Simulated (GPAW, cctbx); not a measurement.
# Spherical atoms fitted to a bonded crystal: BaO

BaO (space group Fm3̄m, No. 225), a = 5.602 Å. X-ray intensities were simulated from a PBE density from GPAW (a 550 eV cutoff and 6 × 6 × 6 k-points), with known thermal motion and noise (60,000 counts for the strongest reflection, and 1 % on top), and then refined in cctbx with spherical atoms, as is usual. The goodness of fit tells how far the misfit exceeds the noise, for three ranges of the data; d is the spacing of the reflecting planes.

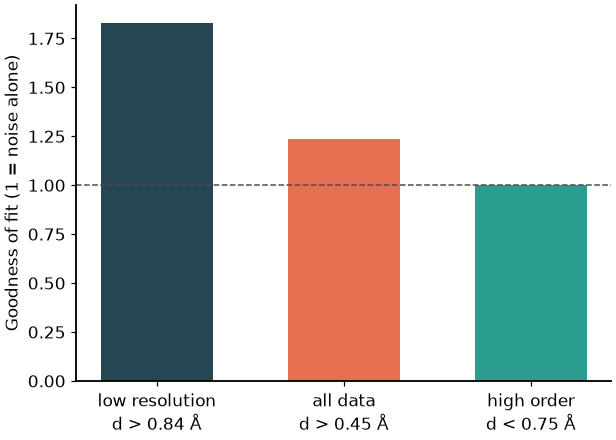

With the low-resolution data alone the goodness of fit is 1.8, with the high-order data 1.0. The shared and shifted outer electrons show at low angles; at high angles the cores do nearly all of the scattering, and they stay spherical. In all three fits the displacement parameters stay within 5 % or three standard uncertainties of the true ones.

| data | unique reflections | goodness of fit | R1 (%) |
| --- | --- | --- | --- |
| low resolution | 18 | 1.83 | 0.28 |
| all data | 76 | 1.24 | 0.20 |
| high order | 54 | 1.00 | 0.14 |

What the underlying runs cost (BaO), on shared hosts:

| program | run | level | atoms | k-mesh | cutoff | hardware | runs | wall time |
| --- | --- | --- | --- | --- | --- | --- | --- | --- |
| GPAW | SCF and density | PBE | 2 | 6×6×6 | 550 eV | 4 MPI ranks of Arm Neoverse V1 | 1 | 5.6 s |
| cctbx | simulated reflections | – | – | – | – | 1 thread of Arm Neoverse V1 | 1 | 0.29 s |
| cctbx | refinement | – | – | – | – | 1 thread of Arm Neoverse V1 | 3 | 0.35 to 0.38 s each |

Each time is that of one step. Some steps read the files of earlier runs, which need not all be listed here.
